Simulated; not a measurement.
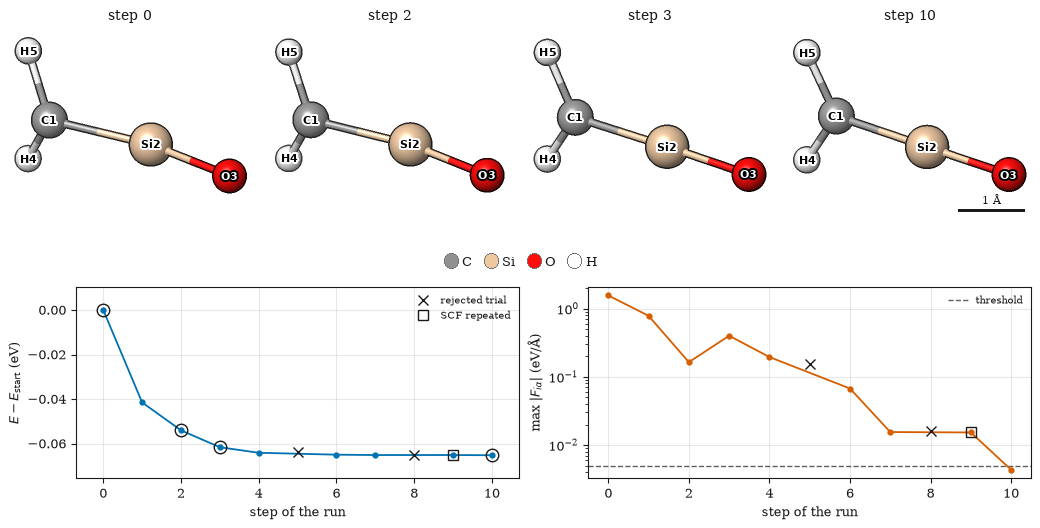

Frames of a relaxation of CH2OSi, marked on the history of the run. The picture is a ball-and-stick view, seen at a tilt.

These are results of RKS PBE0-D4/def2-TZVP, not measurements. Settings: force threshold 0.005 eV/Å; at most 200 steps.

Q: Describe the path.

A: The largest move after the best rigid fit is that of C1, 0.16 Å. By element the largest moves are C 0.16 Å, Si 0.10 Å, H 0.05 Å, O 0.05 Å. Among the contacts that change: C1–Si2 1.716 → 1.678 Å, Si2–O3 1.545 → 1.510 Å, C1–H4 1.102 → 1.081 Å. Among the angles between lasting bonds that change: C1–Si2–O3 166.7° → 179.7°, Si2–C1–H4 116.9° → 120.1°, H4–C1–H5 117.2° → 119.9°. The energy falls by 0.065 eV in 7 accepted moves (10 points after the start). The largest force component goes from 1.6 to 0.0043 eV/Å. The line search rejected the trial steps at points 5, 8 of the run, counted from 0. 1 step only repeated the SCF at the same geometry. From step 0 to 2: O3 moves most (0.04 Å), energy −0.054 eV. From step 2 to 3: C1 moves most (0.10 Å), energy −0.008 eV. From step 3 to 10: C1 moves most (0.04 Å), energy −0.004 eV.

The PBE0-D4/def2-TZVP run behind this (5 atoms in its input) needed 16 s (wall time) on 2 threads of Arm Neoverse V1. Command: `dft run in.yaml --threads 2 --pin off --events-out ev --progress --plain --max-ram 4352MiB`. The host was shared, so the time is rough. The program was a development build.
